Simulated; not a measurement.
**C6H5Cl3Sn (SMILES [Cl][Sn]([Cl])([Cl])[c]1ccccc1): density, localisation and related maps**

Input file:

```
crystal:
  periodic: [false, false, false]
  atoms:
    - {symbol: Cl, position_ang: [-1.061120, -3.521207, -1.596830]}
    - {symbol: Sn, position_ang: [0.195613, -1.617874, -1.960582]}
    - {symbol: Cl, position_ang: [2.393581, -2.236554, -2.307696]}
    - {symbol: Cl, position_ang: [-0.540527, -0.748590, -3.968994]}
    - {symbol: C, position_ang: [0.034180, -0.287521, -0.339048]}
    - {symbol: C, position_ang: [1.090563, 0.565532, -0.039865]}
    - {symbol: C, position_ang: [0.975938, 1.447789, 1.024068]}
    - {symbol: C, position_ang: [-0.185271, 1.474675, 1.782265]}
    - {symbol: C, position_ang: [-1.235591, 0.619396, 1.483445]}
    - {symbol: C, position_ang: [-1.129661, -0.266124, 0.421312]}
    - {symbol: H, position_ang: [2.005027, 0.542755, -0.622798]}
    - {symbol: H, position_ang: [1.797659, 2.113281, 1.261698]}
    - {symbol: H, position_ang: [-0.270997, 2.164643, 2.613776]}
    - {symbol: H, position_ang: [-2.140411, 0.638157, 2.079702]}
    - {symbol: H, position_ang: [-1.950783, -0.939059, 0.198848]}
basis:
  gaussian: {orbitals: def2-TZVPP}
hamiltonian: {xc: pbe0, dispersion: d4}
output: {orbitals: {seedname: orbitals}}
```

Run with:

```sh
dft run in.yaml --threads 4 --pin off --events-out ev --progress --plain --max-ram 46080MiB --backend cuda --devices 0, --max-vram 37GiB
```

Geometry: PBE0-D4/def2-TZVP; core potentials replace the inner electrons of Sn.

Method: RKS PBE0-D4/def2-TZVPP.

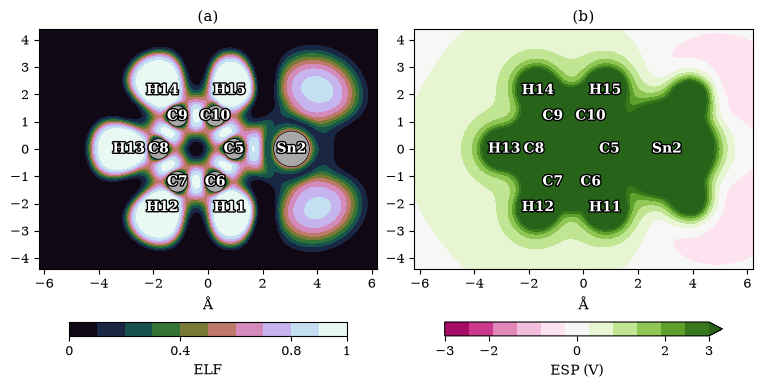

Figure 1. (a) ELF; (b) electrostatic potential on the plane of atoms C5, C10 and H15. Grey discs cover the atomic cores in the ELF map.

Question: Read the bonding off the picture.

Answer: The section cuts through Sn, C and H sites.
C–C (1.39 Å): the ELF peaks at about 0.95 between the atoms (localised, covalent bonding).
C–Sn (2.10 Å): the ELF peaks at about 0.90 in the valence shell of C, 0.7 Å from its nucleus, and drops to about 0.20 between the two atoms.
C–H (1.08 Å): the ELF climbs to about 1 towards the hydrogen, as it does in any bond to H (a covalent bond by its length).
The ELF also peaks beside Cl3 and Cl1, away from the bonds: lone-pair regions.
In this plane, outside the dense part of the molecule, the potential is most negative (−0.6 V) near Cl3, which lies off the plane.

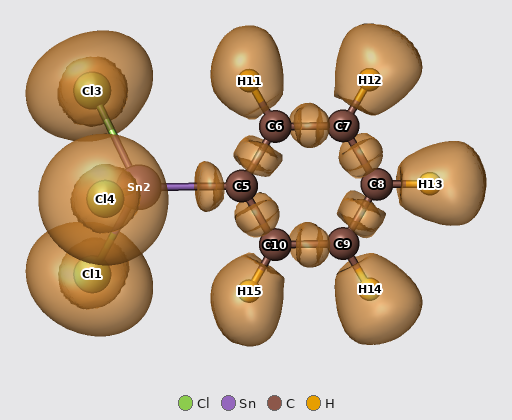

Figure 2. Isosurface of the ELF at 0.75 (orange), seen at a tilt. Only the valence region is drawn (cores and ρ < 0.01 e/Å³ removed).

Question: Identify the bonds, lone pairs and shells in this picture.

Answer: The ELF exceeds this value in six regions between bonded C–C atoms (shared pairs), five regions around hydrogen nuclei, one lobe of the valence shell of C pointing towards Sn (polar bonds) and three regions wrapped around Cl (the valence shell of each).

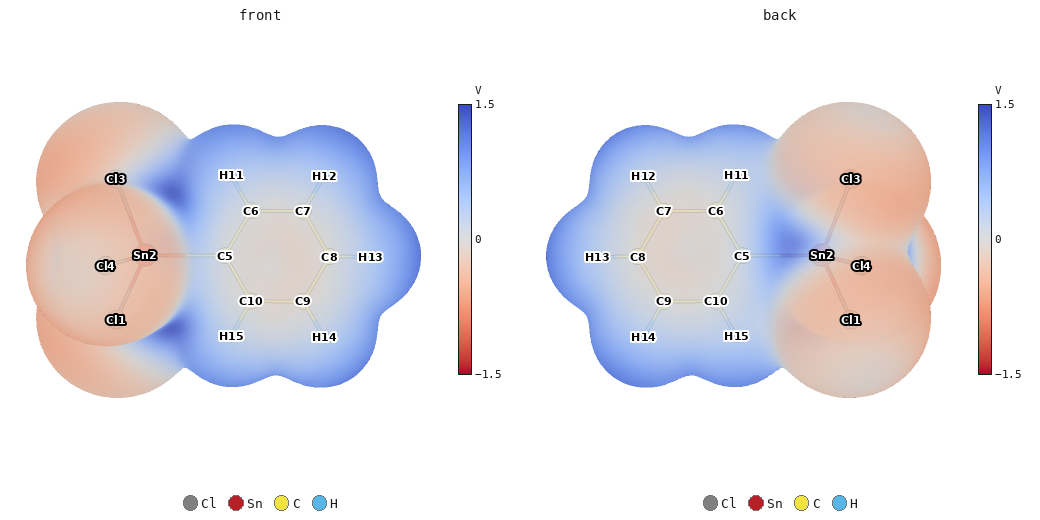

Figure 3. The molecular electrostatic potential painted on the density surface at 0.001 e/bohr³, seen from the front and from behind; the colour scale runs from red (negative) to blue (positive).

Question: Which sites attract a positive test charge, and which a negative one?

Answer: A positive charge is drawn to the negative regions and a negative charge to the positive ones. The most negative region (about −0.6 V) lies over Cl1, Cl3 and Cl4, the most positive (about +1.2 V) over Sn2.

The PBE0-D4/def2-TZVPP single point behind this (15 atoms in its input) took 4.4 s (wall time) on one NVIDIA H100 GPU, with 4 threads of AMD EPYC 7R13. The host and GPU were shared with other jobs. The program was a development build.
